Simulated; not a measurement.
NaMg₅Cl₁₁: several calculations on one system

Part 1: Relaxation

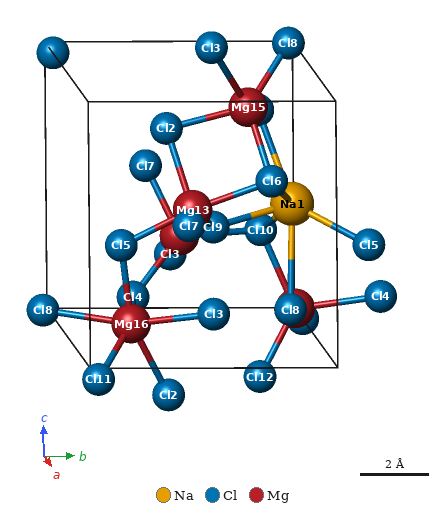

Starting structure of an amorphous cell of composition NaMg₅Cl₁₁ (coarse preliminary run). A ball-and-stick model of the cell of the calculation, seen slightly off an axis.

Case: the quenched liquid.

Computed with DFT PBE, scalar-relativistic, plane waves, PAW.

Input file:
```yaml
crystal:
  lattice:
    - [7.335824, -0.1022, -0.17549]
    - [-0.1022, 7.490182, -0.186049]
    - [-0.17549, -0.186049, 8.054637]
  atoms:
    - { symbol: Na, position: [0.5702765399, 0.8951712871, 0.5185162166] }
    - { symbol: Cl, position: [0.7716954872, 0.3548698314, 0.8482131841] }
    - { symbol: Cl, position: [0.9788162728, 0.5034686989, 0.1977318896] }
    - { symbol: Cl, position: [0.4376488886, 0.2723922873, 0.1402947794] }
    - { symbol: Cl, position: [0.8186858133, 0.1605514379, 0.420205407] }
    - { symbol: Cl, position: [0.9631569463, 0.7448428777, 0.6920671993] }
    - { symbol: Cl, position: [0.2128703138, 0.3662221314, 0.5823603108] }
    - { symbol: Cl, position: [0.66491634, 0.8688336262, 0.1432650512] }
    - { symbol: Cl, position: [0.6393369176, 0.5638895375, 0.4475637738] }
    - { symbol: Cl, position: [0.2567092902, 0.8216891866, 0.3503268334] }
    - { symbol: Cl, position: [0.0486593995, 0.0245129014, 0.9694343626] }
    - { symbol: Cl, position: [0.4300604401, 0.7839363761, 0.8391396133] }
    - { symbol: Mg, position: [0.9093342749, 0.4338125342, 0.5739770841] }
    - { symbol: Mg, position: [0.3358908813, 0.944687959, 0.0733578154] }
    - { symbol: Mg, position: [0.7997559541, 0.6808301811, 0.9332864881] }
    - { symbol: Mg, position: [0.8194449188, 0.1976165285, 0.1270214628] }
    - { symbol: Mg, position: [0.3260114213, 0.4813381476, 0.3452308475] }
  symmetry: { detect: false }
basis:
  ecutwfc: 420
kpoints:
  mp_grid: { grid: [1, 1, 1], shift: [0.25, 0.25, 0.25] }
hamiltonian:
  xc: pbe
scf:
  occupations: { method: gaussian, width: 0.1 }
  lower_state_search: "off"
output:
  forces: true
  stress: true
  eigenvalues: true
relax:
  adjacent_minimum: "off"
  f_tol: 0.04
  max_steps: 70
  cell: { stress_tol: 0.3 }
```

Launched with:
```bash
dft run input.yaml --threads 2 --pin off --max-ram 5120MiB --backend cpu --events-out ev --progress --plain --runs-dir out
```

### What does the optimiser find from here?

Cl11 moves most relative to the cell: 0.51 Å roughly along [1 2 0]. Largest moves by element: Cl 0.51 Å, Mg 0.38 Å, Na 0.34 Å. The drawn cell changes as follows: a 7.339 → 7.462 Å (+1.7 %), b 7.493 → 7.769 Å (+3.7 %), c 8.059 → 7.958 Å (−1.2 %), α 92.7° → 88.5°, β 92.6° → 90.8°, γ 91.5° → 85.2°; the volume changes by +4.0 %. Among the contacts that change: Na1–Cl10 2.648 → 3.267 Å, Na1–Cl6 3.391 → 2.881 Å, Cl12–Mg15 2.918 → 2.520 Å, Cl3–Mg15 2.854 → 2.616 Å. Among the angles between lasting bonds that change: Mg15–Cl8–Mg16 106.7° → 129.7°, Cl9–Na1–Cl10 84.8° → 65.9°, Na1–Cl9–Mg13 119.5° → 101.0°. After 6 accepted moves (7 points after the start) the energy has fallen by 66.0 meV per atom. The largest force component left free by the constraints goes from 0.93 to 0.04 eV/Å. The pressure goes from 0.83 to −0.01 GPa. The SCF was repeated once at an unchanged geometry on a basis and grid sized afresh for the cell, which shifted the energy by 0.1 meV per atom at most.

Final geometry:

```
CELL_PARAMETERS angstrom
7.45502 0.30937 -0.05658
0.32407 7.76148 0.10382
-0.05644 0.10815 7.95748
ATOMIC_POSITIONS crystal
Na 0.61431 0.88674 0.52792
Cl 0.71381 0.35886 0.85626
Cl 0.97709 0.48920 0.16669
Cl 0.44693 0.25930 0.17142
Cl 0.84311 0.14824 0.44098
Cl 0.92116 0.71415 0.70377
Cl 0.19838 0.36828 0.57668
Cl 0.71214 0.89972 0.14219
Cl 0.60704 0.54992 0.44100
Cl 0.26268 0.80975 0.30158
Cl 0.08071 0.07956 0.96217
Cl 0.45579 0.78416 0.83918
Mg 0.87469 0.41921 0.58840
Mg 0.36949 0.97359 0.06843
Mg 0.75883 0.65894 0.94864
Mg 0.84397 0.20216 0.13520
Mg 0.30315 0.49688 0.33148
```

After the run, drawn alike:

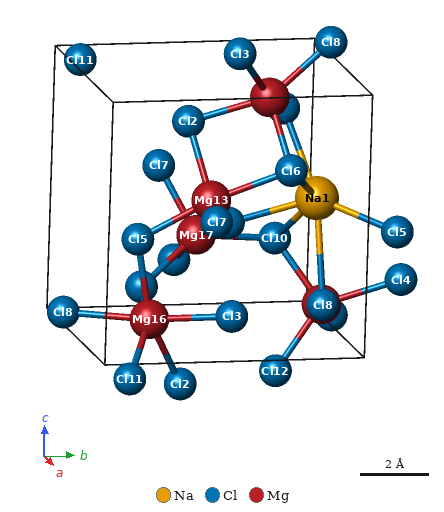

Limits of the set-up: the periodic images lie only 7.3 Å apart, so the values are limited by the cell's size.

Part 2: Dynamics

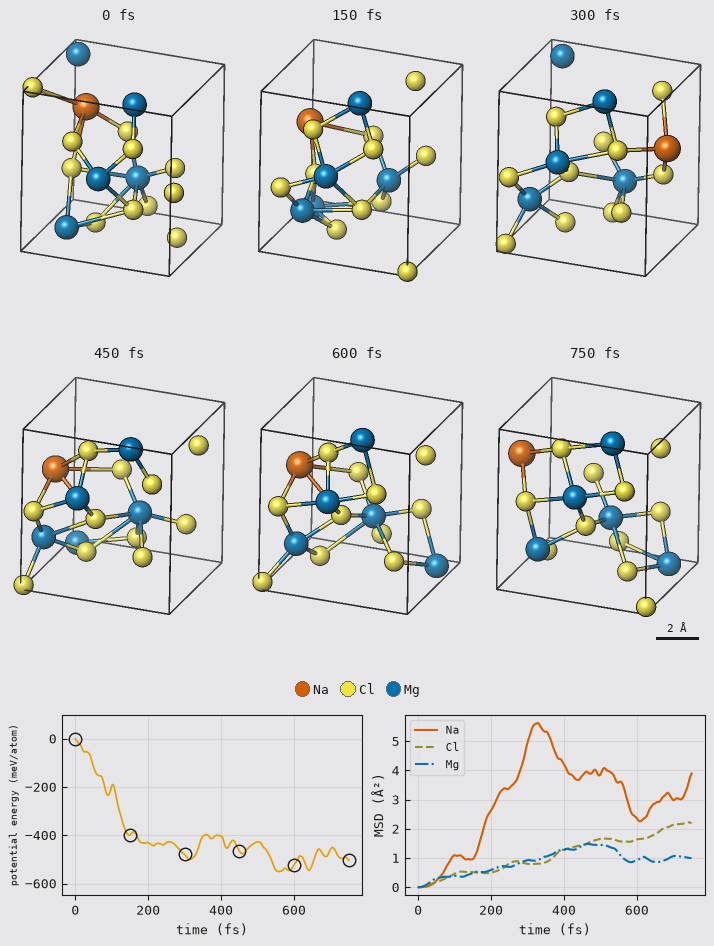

Molecular dynamics of an amorphous cell of composition NaMg5Cl11 (17 atoms in the cell), 750 fs long. Frames and the history of the run. The picture is a ball-and-stick view of the simulation cell, seen from a free direction. Atoms that leave the cell re-enter on the other side. Bonds to atoms that aren't drawn are left out.

The calculation used an electronic-structure code, DFT PBE, scalar-relativistic, plane waves, PAW. Run with plane-wave cutoff 420 eV; k-point mesh 1 × 1 × 1; Fermi-Dirac smearing 0.138 eV; set temperature 1600 K; time step 3 fs.

The input:
```yaml
crystal:
  lattice:
    - [7.335824, -0.1022, -0.17549]
    - [-0.1022, 7.490182, -0.186049]
    - [-0.17549, -0.186049, 8.054637]
  atoms:
    - { symbol: Na, position: [0.4920636452, 0.2445672276, 0.7755785895] }
    - { symbol: Cl, position: [0.9000447599, 0.2981386758, 0.6981026491] }
    - { symbol: Cl, position: [0.0711847587, 0.5215701546, 0.0627026796] }
    - { symbol: Cl, position: [0.4966071716, 0.3225544475, 0.0661089164] }
    - { symbol: Cl, position: [0.8876632347, 0.9804071528, 0.480029891] }
    - { symbol: Cl, position: [0.9064695145, 0.7063237631, 0.7170822995] }
    - { symbol: Cl, position: [0.3247638867, 0.469088093, 0.6016526909] }
    - { symbol: Cl, position: [0.7228657994, 0.6523124311, 0.2695648969] }
    - { symbol: Cl, position: [0.5664300692, 0.1803360219, 0.4058361855] }
    - { symbol: Cl, position: [0.3984841294, 0.8153336136, 0.4512232578] }
    - { symbol: Cl, position: [0.847114041, 0.0076166258, 0.9748125905] }
    - { symbol: Cl, position: [0.3878459391, 0.8322830779, 0.0149228593] }
    - { symbol: Mg, position: [0.952821477, 0.494088555, 0.5118389116] }
    - { symbol: Mg, position: [0.2094320745, 0.0872215964, 0.9879726185] }
    - { symbol: Mg, position: [0.7784085636, 0.6690221704, 0.9472489637] }
    - { symbol: Mg, position: [0.8339303399, 0.2463772401, 0.1324622883] }
    - { symbol: Mg, position: [0.3789847644, 0.5595537991, 0.3439962021] }
  symmetry: { detect: false }
basis:
  ecutwfc: 420
  xc_grid: 1
kpoints:
  mp_grid: { grid: [1, 1, 1], shift: [0.0, 0.0, 0.0] }
hamiltonian:
  xc: pbe
scf:
  occupations: { method: fermi_dirac, width: 0.1379 }
  lower_state_search: "off"
  convergence: { dr2_threshold: 1.0e-05 }
output:
  forces: true
  stress: true
md:
  timestep: 3.0
  n_steps: 250
  ensemble: nvt_langevin
  friction: 0.03
  temperature: 1600.0
  initial_velocities: maxwell_boltzmann
  seed: 74052
```

Run as
```bash
dft run input.yaml --threads 2 --pin off --max-ram 5120MiB --backend cpu --events-out ev --progress --plain --runs-dir out
```

What do the frames and curves show?

Over the second half the temperature averages 1592 K (spread ±277 K). The potential energy in the second half lies on average 477 meV per atom below the first frame. The mean pressure there is 3.4 GPa. Root-mean-square distances from the starting positions over the second half, with the common drift of all atoms taken out: Na 1.85 Å, Cl 1.30 Å, Mg 1.07 Å. Against the typical shortest distance between atoms in the first frame, about 2.3 Å these are large excursions, but over 750 fs one can't yet tell strong vibration from the start of diffusion. 4 of the 17 free atoms end more than three quarters of that spacing from the start.

Limits of the set-up: the periodic images lie only 7.3 Å apart, so the values are limited by the cell's size.

Cost: 3.4 min on 2 threads of Arm Neoverse V2, with other jobs on the host, peak memory 0.46 GiB.

Part 3: Dynamics

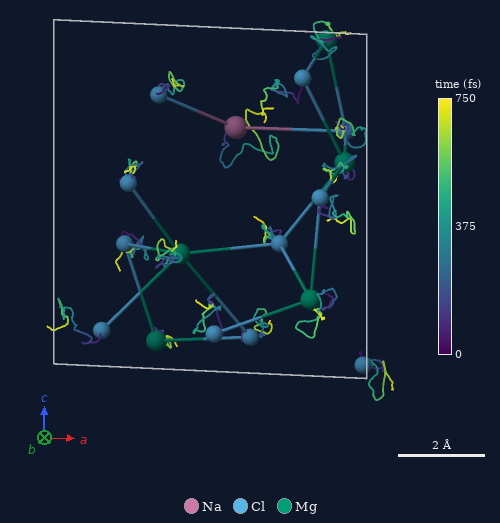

Molecular dynamics of an amorphous cell of composition NaMg5Cl11 (17 atoms in the cell), 750 fs long. It starts from the last geometry of an earlier run, with fresh velocities. Lines trace each atom's path, coloured by time; spheres stand at the starting positions. Seen along the b axis in the simulation cell.

The calculation used an electronic-structure code, DFT PBE, scalar-relativistic, plane waves, PAW. Run with plane-wave cutoff 420 eV; k-point mesh 1 × 1 × 1; Fermi-Dirac smearing 0.0991 eV; set temperature 1150 K; time step 3 fs.

Input
```yaml
crystal:
  lattice:
    - [7.335824, -0.1022, -0.17549]
    - [-0.1022, 7.490182, -0.186049]
    - [-0.17549, -0.186049, 8.054637]
  atoms:
    - { symbol: Na, position: [0.5825382773, 0.9887609537, 0.7115322837] }
    - { symbol: Cl, position: [0.795117332, 0.3282054108, 0.8640086456] }
    - { symbol: Cl, position: [0.1535029908, 0.5009341321, 0.1036522079] }
    - { symbol: Cl, position: [0.5124030967, 0.1462330187, 0.1086244157] }
    - { symbol: Cl, position: [0.850988745, 0.1141470261, 0.5184604009] }
    - { symbol: Cl, position: [0.9333422934, 0.8047558709, 0.7152254846] }
    - { symbol: Cl, position: [0.2387941598, 0.3531228092, 0.5350874546] }
    - { symbol: Cl, position: [0.6281113035, 0.7253044245, 0.1039524415] }
    - { symbol: Cl, position: [0.7210948832, 0.473589331, 0.3800327049] }
    - { symbol: Cl, position: [0.22716321, 0.8020003388, 0.3582816209] }
    - { symbol: Cl, position: [0.9876735019, 0.9801632352, 0.0382238639] }
    - { symbol: Cl, position: [0.3356403429, 0.8342209178, 0.7960160385] }
    - { symbol: Mg, position: [0.9295497555, 0.4703311689, 0.6242437629] }
    - { symbol: Mg, position: [0.3285468058, 0.8991872702, 0.080861714] }
    - { symbol: Mg, position: [0.8716670928, 0.6975581736, 0.9770999782] }
    - { symbol: Mg, position: [0.8208051116, 0.1894526981, 0.2210911027] }
    - { symbol: Mg, position: [0.4038015198, 0.5304547222, 0.3367374276] }
  symmetry: { detect: false }
basis:
  ecutwfc: 420
  xc_grid: 1
kpoints:
  mp_grid: { grid: [1, 1, 1], shift: [0.0, 0.0, 0.0] }
hamiltonian:
  xc: pbe
scf:
  occupations: { method: fermi_dirac, width: 0.0991 }
  lower_state_search: "off"
  convergence: { dr2_threshold: 1.0e-05 }
output:
  forces: true
  stress: true
md:
  timestep: 3.0
  n_steps: 250
  ensemble: nvt_langevin
  friction: 0.03
  temperature: 1150.0
  initial_velocities: maxwell_boltzmann
  seed: 74053
```

Command:
```bash
dft run input.yaml --threads 2 --pin off --max-ram 5120MiB --backend cpu --events-out ev --progress --plain --runs-dir out
```

**How do the atoms move?**

In the second half of the run the atoms are, in the root-mean-square, this far from where they began (common drift taken out): Na 0.84 Å, Cl 0.80 Å, Mg 0.52 Å. Against the typical shortest distance between atoms in the first frame, about 2.4 Å these are large excursions, but over 750 fs one can't yet tell strong vibration from the start of diffusion.

Limits of the set-up: the periodic images lie only 7.3 Å apart, so the values are limited by the cell's size.

The run took 3.2 min on 2 threads of Arm Neoverse V2 (shared host), peak memory 0.44 GiB.
